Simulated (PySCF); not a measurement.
## Geometry relaxation of Si$_{2}$H$_{6}$O$_{2}$

System: Si$_{2}$H$_{6}$O$_{2}$.
Method: PBE0-D3(BJ)/def2-SVPD geometry optimisation, gas phase (PySCF 2.14.0).

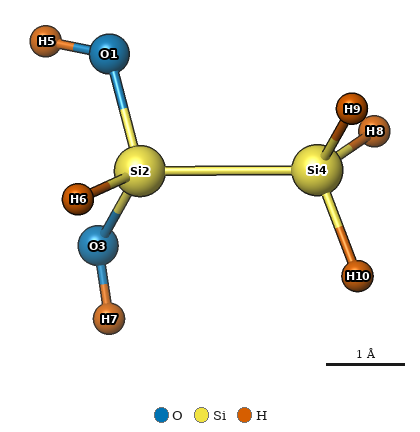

Figure 1. The input geometry (ball-and-stick view, seen at a tilt; atoms are numbered from 1 in the order of the input).

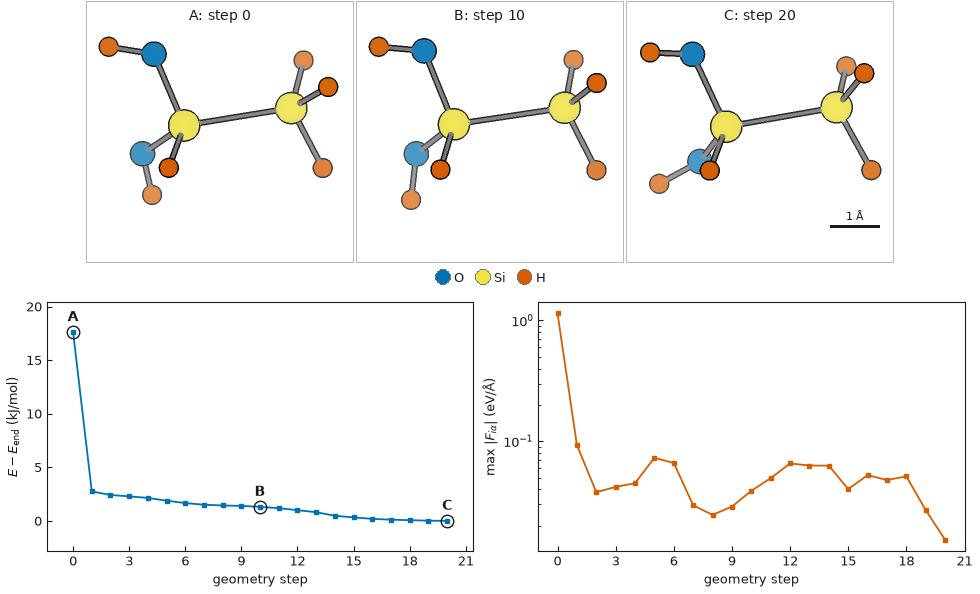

Figure 2. Frames of the relaxation (ball-and-stick view, seen at a tilt) above the curves, on which the letters mark them (steps are counted from 0).

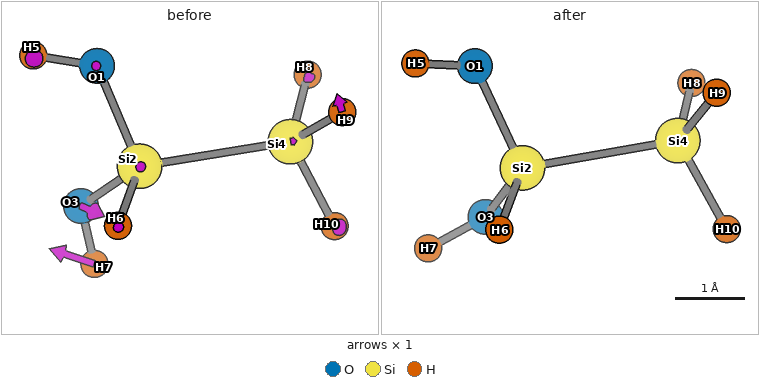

Figure 3. Before (left) and after (right) the relaxation, at one scale (ball-and-stick view, seen at a tilt). The pink arrows give the displacements, at true length. H7 moves most after the best rigid fit: 0.72 Å. Largest moves by element: H 0.72 Å, O 0.48 Å, Si 0.15 Å. Distances before and after: O1–Si2 1.623 → 1.674 Å, Si2–Si4 2.292 → 2.337 Å, Si2–O3 1.641 → 1.674 Å, Si2–H6 1.472 → 1.498 Å. Among the angles that change: O1–Si2–O3 104.6° → 113.3°, O3–Si2–Si4 113.6° → 105.8°, Si2–Si4–H8 115.0° → 109.9°. After 20 geometry steps the energy has fallen by 17.6 kJ/mol. Largest force component: 1.1 eV/Å at the start, 0.015 eV/Å at the end. (Atoms are counted from 1 in the order of the input.)

The input that produced these results follows, with the program's output.

The input
```
{"job": {"xc": "PBE0", "basis": "def2-SVPD", "d3": "d3bj", "grid": 2, "kind": "geom"}, "charge": 0, "multiplicity": 1}
O      0.205469     0.452304     1.854029
Si     0.219652    -0.496358     0.537814
O     -1.150327    -1.390721     0.658503
Si     0.221494     0.943527    -1.245220
H     -0.119537     0.116404     2.685728
H      1.337513    -1.448640     0.645342
H     -1.394581    -2.012136    -0.018311
H     -0.840978     1.956233    -1.224707
H      1.490594     1.662801    -1.380671
H      0.030700     0.216586    -2.512507
```

The first line tells a small driver script what to run in PySCF; the rest is the geometry in Å.

Command:
```bash
OMP_NUM_THREADS=1 python <driver script> task.json out
```

Output
```
step   0  E = -732.42961290  max force = 0.022276
step   1  E = -732.43527249  max force = 0.001810
step   2  E = -732.43539729  max force = 0.000737
step   3  E = -732.43544746  max force = 0.000815
step   4  E = -732.43550152  max force = 0.000875
step   5  E = -732.43560068  max force = 0.001419
step   6  E = -732.43568478  max force = 0.001285
step   7  E = -732.43574433  max force = 0.000574
step   8  E = -732.43577030  max force = 0.000478
step   9  E = -732.43578647  max force = 0.000561
step  10  E = -732.43582030  max force = 0.000756
step  11  E = -732.43586688  max force = 0.000962
step  12  E = -732.43593701  max force = 0.001273
step  13  E = -732.43601035  max force = 0.001225
step  14  E = -732.43613644  max force = 0.001221
step  15  E = -732.43619456  max force = 0.000781
step  16  E = -732.43624592  max force = 0.001018
step  17  E = -732.43627602  max force = 0.000931
step  18  E = -732.43629324  max force = 0.000995
step  19  E = -732.43631087  max force = 0.000522
step  20  E = -732.43631883  max force = 0.000298
optimisation converged
```

Trajectory as extended XYZ (Å, eV, eV/Å), 21 frames, from step=0 to step=20
```
10
Properties=species:S:1:pos:R:3:forces:R:3 step=0 energy=-19930.42493
O     0.2055    0.4523    1.8540    0.1087   1.1455   0.9363
Si    0.2197   -0.4964    0.5378    0.4210  -0.4092  -0.1944
O    -1.1503   -1.3907    0.6585   -1.0178  -0.3690   0.1278
Si    0.2215    0.9435   -1.2452    0.0552   0.1603  -0.5508
H    -0.1195    0.1164    2.6857   -0.0538  -0.1302   0.2535
H     1.3375   -1.4486    0.6453    0.5188  -0.2132  -0.2606
H    -1.3946   -2.0121   -0.0183   -0.1277  -0.3113  -0.2693
H    -0.8410    1.9562   -1.2247   -0.4361   0.2680   0.2628
H     1.4906    1.6628   -1.3807    0.5668   0.2365   0.0560
H     0.0307    0.2166   -2.5125   -0.0352  -0.3773  -0.3613
10
Properties=species:S:1:pos:R:3:forces:R:3 step=1 energy=-19930.57893
O     0.1989    0.5354    1.9185   -0.0323  -0.0338  -0.0340
Si    0.1933   -0.4437    0.5704   -0.0038  -0.0931  -0.0741
O    -1.2249   -1.3425    0.6479    0.0464   0.0840   0.0248
Si    0.2542    0.9797   -1.2918   -0.0204   0.0337   0.0373
H    -0.0676    0.1512    2.7578    0.0298  -0.0111  -0.0042
H     1.3625   -1.3844    0.5725   -0.0448  -0.0094   0.0607
H    -1.4158   -1.9959   -0.0279    0.0497  -0.0029   0.0040
H    -0.8580    1.9709   -1.1776    0.0220   0.0172  -0.0630
H     1.5663    1.6927   -1.3756   -0.0299   0.0047   0.0105
H     0.0799    0.1789   -2.5466   -0.0167   0.0107   0.0381
10
Properties=species:S:1:pos:R:3:forces:R:3 step=2 energy=-19930.58233
O     0.1978    0.5294    1.9162   -0.0260   0.0166  -0.0012
Si    0.1923   -0.4460    0.5670    0.0162  -0.0290  -0.0219
O    -1.2248   -1.3409    0.6475   -0.0175   0.0379  -0.0053
Si    0.2511    0.9867   -1.2900   -0.0104   0.0158   0.0333
H    -0.0606    0.1401    2.7555    0.0281  -0.0110   0.0023
H     1.3548   -1.3922    0.5844   -0.0104  -0.0122   0.0082
H    -1.4054   -2.0005   -0.0248    0.0233  -0.0234  -0.0005
H    -0.8563    1.9843   -1.1954    0.0076   0.0047  -0.0224
H     1.5626    1.6982   -1.3721   -0.0022   0.0080   0.0072
H     0.0772    0.1832   -2.5407   -0.0086  -0.0074   0.0002
10
Properties=species:S:1:pos:R:3:forces:R:3 step=3 energy=-19930.58370
O     0.1945    0.5266    1.9150   -0.0271   0.0238   0.0046
Si    0.1884   -0.4470    0.5646    0.0207   0.0068   0.0127
O    -1.2287   -1.3402    0.6416   -0.0419   0.0115  -0.0268
Si    0.2487    0.9932   -1.2866    0.0037  -0.0004   0.0066
H    -0.0474    0.1311    2.7562    0.0265  -0.0090   0.0087
H     1.3466   -1.3978    0.5891    0.0026  -0.0078  -0.0174
H    -1.3954   -2.0096   -0.0249    0.0125  -0.0221   0.0099
H    -0.8556    1.9951   -1.2081   -0.0040  -0.0017   0.0052
H     1.5605    1.7043   -1.3636    0.0046   0.0030   0.0024
H     0.0772    0.1866   -2.5357    0.0024  -0.0042  -0.0059
10
Properties=species:S:1:pos:R:3:forces:R:3 step=4 energy=-19930.58517
O     0.1865    0.5241    1.9143   -0.0281   0.0124   0.0028
Si    0.1804   -0.4471    0.5615    0.0147   0.0331   0.0417
O    -1.2373   -1.3396    0.6296   -0.0450  -0.0008  -0.0393
Si    0.2466    1.0019   -1.2818    0.0131  -0.0109  -0.0186
H    -0.0245    0.1189    2.7593    0.0242  -0.0040   0.0094
H     1.3346   -1.4025    0.5890    0.0101  -0.0035  -0.0304
H    -1.3819   -2.0263   -0.0249    0.0038  -0.0192   0.0186
H    -0.8558    2.0064   -1.2190   -0.0125  -0.0066   0.0261
H     1.5588    1.7131   -1.3493    0.0077  -0.0018  -0.0020
H     0.0815    0.1933   -2.5310    0.0120   0.0013  -0.0082
10
Properties=species:S:1:pos:R:3:forces:R:3 step=5 energy=-19930.58787
O     0.1636    0.5174    1.9131   -0.0165  -0.0138  -0.0022
Si    0.1599   -0.4465    0.5541   -0.0057   0.0593   0.0730
O    -1.2591   -1.3390    0.5983   -0.0281  -0.0123  -0.0514
Si    0.2438    1.0206   -1.2723    0.0201  -0.0219  -0.0515
H     0.0305    0.0938    2.7649    0.0126   0.0057   0.0057
H     1.3078   -1.4098    0.5815    0.0166   0.0034  -0.0356
H    -1.3536   -2.0678   -0.0192   -0.0092  -0.0120   0.0291
H    -0.8582    2.0262   -1.2325   -0.0216  -0.0119   0.0483
H     1.5560    1.7340   -1.3150    0.0092  -0.0076  -0.0064
H     0.0980    0.2135   -2.5253    0.0226   0.0111  -0.0089
10
Properties=species:S:1:pos:R:3:forces:R:3 step=6 energy=-19930.59015
O     0.1391    0.5088    1.9117    0.0080  -0.0259  -0.0044
Si    0.1396   -0.4461    0.5460   -0.0223   0.0490   0.0661
O    -1.2801   -1.3399    0.5646   -0.0010  -0.0098  -0.0474
Si    0.2429    1.0372   -1.2646    0.0136  -0.0219  -0.0552
H     0.0829    0.0738    2.7664   -0.0050   0.0096   0.0003
H     1.2843   -1.4142    0.5687    0.0138   0.0074  -0.0228
H    -1.3299   -2.1105   -0.0060   -0.0141  -0.0052   0.0296
H    -0.8634    2.0385   -1.2324   -0.0197  -0.0115   0.0452
H     1.5535    1.7550   -1.2806    0.0058  -0.0074  -0.0053
H     0.1199    0.2396   -2.5262    0.0209   0.0157  -0.0060
10
Properties=species:S:1:pos:R:3:forces:R:3 step=7 energy=-19930.59177
O     0.1256    0.5025    1.9097    0.0229  -0.0157  -0.0072
Si    0.1286   -0.4462    0.5399   -0.0196   0.0096   0.0284
O    -1.2914   -1.3409    0.5425    0.0145   0.0061  -0.0295
Si    0.2436    1.0455   -1.2626   -0.0005  -0.0094  -0.0272
H     0.1097    0.0653    2.7647   -0.0162   0.0049  -0.0004
H     1.2736   -1.4148    0.5574    0.0051   0.0043  -0.0041
H    -1.3191   -2.1388    0.0095   -0.0062  -0.0040   0.0216
H    -0.8703    2.0385   -1.2188   -0.0084  -0.0057   0.0204
H     1.5515    1.7686   -1.2604   -0.0001  -0.0015  -0.0012
H     0.1369    0.2626   -2.5343    0.0085   0.0114  -0.0007
10
Properties=species:S:1:pos:R:3:forces:R:3 step=8 energy=-19930.59248
O     0.1243    0.5001    1.9063    0.0246   0.0006  -0.0045
Si    0.1274   -0.4472    0.5361   -0.0051  -0.0194  -0.0028
O    -1.2931   -1.3409    0.5343    0.0106   0.0161  -0.0142
Si    0.2441    1.0475   -1.2639   -0.0074   0.0034   0.0041
H     0.1121    0.0642    2.7620   -0.0178   0.0000  -0.0010
H     1.2732   -1.4153    0.5517   -0.0028  -0.0004   0.0047
H    -1.3163   -2.1524    0.0224    0.0042  -0.0078   0.0128
H    -0.8758    2.0333   -1.2032    0.0003   0.0002  -0.0019
H     1.5494    1.7754   -1.2546   -0.0040   0.0038   0.0016
H     0.1434    0.2776   -2.5434   -0.0026   0.0034   0.0014
10
Properties=species:S:1:pos:R:3:forces:R:3 step=9 energy=-19930.59292
O     0.1258    0.4977    1.9014    0.0259   0.0120   0.0022
Si    0.1285   -0.4495    0.5315    0.0044  -0.0288  -0.0191
O    -1.2929   -1.3415    0.5271    0.0003   0.0149  -0.0080
Si    0.2436    1.0507   -1.2642   -0.0087   0.0089   0.0203
H     0.1105    0.0634    2.7577   -0.0177  -0.0030  -0.0003
H     1.2734   -1.4187    0.5472   -0.0060  -0.0020   0.0057
H    -1.3112   -2.1662    0.0370    0.0109  -0.0092   0.0083
H    -0.8809    2.0307   -1.1903    0.0039   0.0031  -0.0129
H     1.5460    1.7836   -1.2495   -0.0051   0.0060   0.0028
H     0.1459    0.2920   -2.5502   -0.0079  -0.0020   0.0011
10
Properties=species:S:1:pos:R:3:forces:R:3 step=10 energy=-19930.59384
O     0.1311    0.4901    1.8880    0.0307   0.0278   0.0181
Si    0.1315   -0.4566    0.5179    0.0160  -0.0314  -0.0370
O    -1.2911   -1.3450    0.5054   -0.0244   0.0080  -0.0048
Si    0.2404    1.0623   -1.2625   -0.0091   0.0133   0.0389
H     0.1064    0.0584    2.7454   -0.0167  -0.0073   0.0010
H     1.2726   -1.4303    0.5336   -0.0073  -0.0022   0.0025
H    -1.2926   -2.2042    0.0791    0.0222  -0.0115   0.0027
H    -0.8944    2.0281   -1.1621    0.0073   0.0070  -0.0263
H     1.5348    1.8088   -1.2335   -0.0054   0.0070   0.0047
H     0.1500    0.3307   -2.5637   -0.0133  -0.0108   0.0003
10
Properties=species:S:1:pos:R:3:forces:R:3 step=11 energy=-19930.59511
O     0.1385    0.4743    1.8684    0.0405   0.0336   0.0382
Si    0.1353   -0.4681    0.4945    0.0169  -0.0210  -0.0366
O    -1.2871   -1.3550    0.4632   -0.0495   0.0004  -0.0154
Si    0.2332    1.0847   -1.2567   -0.0117   0.0121   0.0416
H     0.1042    0.0431    2.7256   -0.0147  -0.0090   0.0002
H     1.2705   -1.4482    0.5077   -0.0025   0.0026  -0.0029
H    -1.2585   -2.2616    0.1522    0.0306  -0.0138   0.0018
H    -0.9179    2.0278   -1.1268    0.0079   0.0095  -0.0326
H     1.5135    1.8535   -1.2015   -0.0039   0.0037   0.0067
H     0.1570    0.3918   -2.5790   -0.0136  -0.0182  -0.0010
10
Properties=species:S:1:pos:R:3:forces:R:3 step=12 energy=-19930.59702
O     0.1492    0.4386    1.8378    0.0546   0.0187   0.0655
Si    0.1431   -0.4881    0.4506   -0.0014  -0.0038  -0.0164
O    -1.2712   -1.3842    0.3729   -0.0648   0.0078  -0.0490
Si    0.2160    1.1262   -1.2433   -0.0271   0.0011   0.0190
H     0.1085    0.0015    2.6916   -0.0063  -0.0061   0.0010
H     1.2744   -1.4718    0.4551    0.0147   0.0200  -0.0020
H    -1.2052   -2.3374    0.2944    0.0288  -0.0176   0.0054
H    -0.9676    2.0231   -1.0813    0.0068   0.0096  -0.0305
H     1.4657    1.9378   -1.1328    0.0014  -0.0068   0.0098
H     0.1761    0.4966   -2.5975   -0.0066  -0.0229  -0.0028
10
Properties=species:S:1:pos:R:3:forces:R:3 step=13 energy=-19930.59901
O     0.1573    0.4045    1.8240    0.0364  -0.0188   0.0630
Si    0.1499   -0.5010    0.4194   -0.0143   0.0175   0.0087
O    -1.2511   -1.4125    0.2914   -0.0461   0.0236  -0.0485
Si    0.1974    1.1559   -1.2312   -0.0354  -0.0094  -0.0158
H     0.1255   -0.0445    2.6720    0.0060   0.0007   0.0003
H     1.2873   -1.4767    0.4158    0.0298   0.0319   0.0016
H    -1.1804   -2.3627    0.3991    0.0083  -0.0195   0.0026
H    -1.0134    2.0153   -1.0682    0.0034   0.0045  -0.0165
H     1.4193    2.0006   -1.0721    0.0081  -0.0121   0.0061
H     0.1968    0.5634   -2.6025    0.0038  -0.0183  -0.0015
10
Properties=species:S:1:pos:R:3:forces:R:3 step=14 energy=-19930.60244
O     0.1643    0.3876    1.8430   -0.0142  -0.0526   0.0014
Si    0.1444   -0.4944    0.4203   -0.0163   0.0628   0.0535
O    -1.2510   -1.4116    0.2606    0.0099  -0.0023  -0.0060
Si    0.1838    1.1645   -1.2266   -0.0127  -0.0143  -0.0455
H     0.1527   -0.0781    2.6825    0.0119   0.0043  -0.0034
H     1.2909   -1.4587    0.4080    0.0221   0.0125  -0.0139
H    -1.1737   -2.3567    0.4086   -0.0236   0.0035  -0.0001
H    -1.0280    2.0280   -1.1021   -0.0055  -0.0068   0.0147
H     1.4035    2.0098   -1.0566    0.0116  -0.0037  -0.0083
H     0.2019    0.5517   -2.5899    0.0168  -0.0033   0.0076
10
Properties=species:S:1:pos:R:3:forces:R:3 step=15 energy=-19930.60403
O     0.1540    0.3762    1.8580   -0.0151  -0.0401  -0.0112
Si    0.1362   -0.4870    0.4239   -0.0144   0.0385   0.0402
O    -1.2556   -1.4072    0.2435    0.0363  -0.0025   0.0040
Si    0.1804    1.1683   -1.2258   -0.0020  -0.0091  -0.0319
H     0.1827   -0.1009    2.6906    0.0064   0.0040  -0.0029
H     1.2897   -1.4437    0.4042    0.0091   0.0081  -0.0077
H    -1.1807   -2.3496    0.4098   -0.0306   0.0094  -0.0010
H    -1.0335    2.0316   -1.1245   -0.0050  -0.0066   0.0156
H     1.3991    2.0144   -1.0503    0.0030  -0.0022  -0.0094
H     0.2165    0.5401   -2.5818    0.0123   0.0005   0.0043
10
Properties=species:S:1:pos:R:3:forces:R:3 step=16 energy=-19930.60542
O     0.1384    0.3427    1.8700   -0.0250  -0.0246  -0.0037
Si    0.1345   -0.4854    0.4151   -0.0005  -0.0125  -0.0090
O    -1.2428   -1.4161    0.1823    0.0524   0.0302   0.0275
Si    0.1704    1.1820   -1.2209    0.0023  -0.0035  -0.0116
H     0.2324   -0.1486    2.6892    0.0063   0.0027  -0.0013
H     1.3036   -1.4235    0.3863    0.0017   0.0099   0.0117
H    -1.2049   -2.3347    0.4582   -0.0317  -0.0017  -0.0112
H    -1.0651    2.0164   -1.1416   -0.0019  -0.0037   0.0067
H     1.3673    2.0526   -1.0154   -0.0040   0.0002  -0.0067
H     0.2550    0.5570   -2.5756    0.0004   0.0032  -0.0023
10
Properties=species:S:1:pos:R:3:forces:R:3 step=17 energy=-19930.60624
O     0.1221    0.3296    1.8856   -0.0100   0.0162   0.0105
Si    0.1324   -0.4788    0.4211    0.0023  -0.0478  -0.0369
O    -1.2436   -1.4048    0.1682    0.0390   0.0213   0.0039
Si    0.1726    1.1811   -1.2229    0.0026   0.0001   0.0171
H     0.2593   -0.1659    2.6960    0.0019  -0.0014  -0.0016
H     1.3087   -1.4082    0.3922   -0.0091  -0.0023   0.0176
H    -1.2310   -2.3212    0.4529   -0.0111   0.0050  -0.0008
H    -1.0695    2.0069   -1.1561    0.0021   0.0020  -0.0060
H     1.3640    2.0595   -1.0188   -0.0068   0.0052  -0.0008
H     0.2738    0.5440   -2.5707   -0.0109   0.0019  -0.0028
10
Properties=species:S:1:pos:R:3:forces:R:3 step=18 energy=-19930.60671
O     0.1089    0.3000    1.8888   -0.0259   0.0160   0.0174
Si    0.1410   -0.4853    0.4115    0.0201  -0.0480  -0.0512
O    -1.2220   -1.4153    0.1155    0.0176   0.0303   0.0173
Si    0.1665    1.1899   -1.2168    0.0062   0.0006   0.0165
H     0.2933   -0.1956    2.6895    0.0067  -0.0048  -0.0030
H     1.3292   -1.3991    0.3883   -0.0064  -0.0003   0.0215
H    -1.2659   -2.2996    0.4856   -0.0020  -0.0035  -0.0057
H    -1.0976    1.9822   -1.1594    0.0023   0.0023  -0.0078
H     1.3313    2.0968   -0.9871   -0.0047   0.0051   0.0003
H     0.3041    0.5683   -2.5684   -0.0139   0.0023  -0.0053
10
Properties=species:S:1:pos:R:3:forces:R:3 step=19 energy=-19930.60719
O     0.0997    0.2960    1.8867   -0.0095   0.0157   0.0206
Si    0.1451   -0.4893    0.4095    0.0125  -0.0216  -0.0269
O    -1.2180   -1.4146    0.1067   -0.0040   0.0105  -0.0058
Si    0.1699    1.1899   -1.2151    0.0030  -0.0017   0.0052
H     0.2976   -0.1958    2.6865    0.0048  -0.0040  -0.0021
H     1.3328   -1.4035    0.3980   -0.0029   0.0014   0.0148
H    -1.2767   -2.2948    0.4842    0.0043  -0.0040  -0.0018
H    -1.0984    1.9754   -1.1559    0.0011   0.0017  -0.0031
H     1.3286    2.1040   -0.9830   -0.0011   0.0006   0.0016
H     0.3082    0.5750   -2.5699   -0.0083   0.0014  -0.0025
10
Properties=species:S:1:pos:R:3:forces:R:3 step=20 energy=-19930.60741
O     0.0848    0.2872    1.8892   -0.0030   0.0081   0.0117
Si    0.1468   -0.4924    0.4086    0.0048   0.0047  -0.0022
O    -1.2136   -1.4141    0.0879   -0.0153  -0.0050  -0.0143
Si    0.1730    1.1910   -1.2118    0.0015  -0.0026  -0.0059
H     0.3116   -0.1996    2.6844    0.0019  -0.0038  -0.0018
H     1.3357   -1.4045    0.4111    0.0019   0.0010   0.0065
H    -1.2910   -2.2877    0.4770    0.0074  -0.0029   0.0014
H    -1.0999    1.9693   -1.1568   -0.0003   0.0005   0.0037
H     1.3246    2.1123   -0.9739    0.0030  -0.0016   0.0012
H     0.3166    0.5807   -2.5681   -0.0017   0.0017  -0.0003
```

Key numbers

- outcome: converged
- total energy: −732.436319 hartree
- dipole moment: 2.45 D
- point group: C1
- hardware: 1 CPU thread, shared host
- wall time: 2.6 min
- peak memory: 0.61 GiB

Hardware: one thread of Arm Neoverse V1. The machine was shared with other jobs.
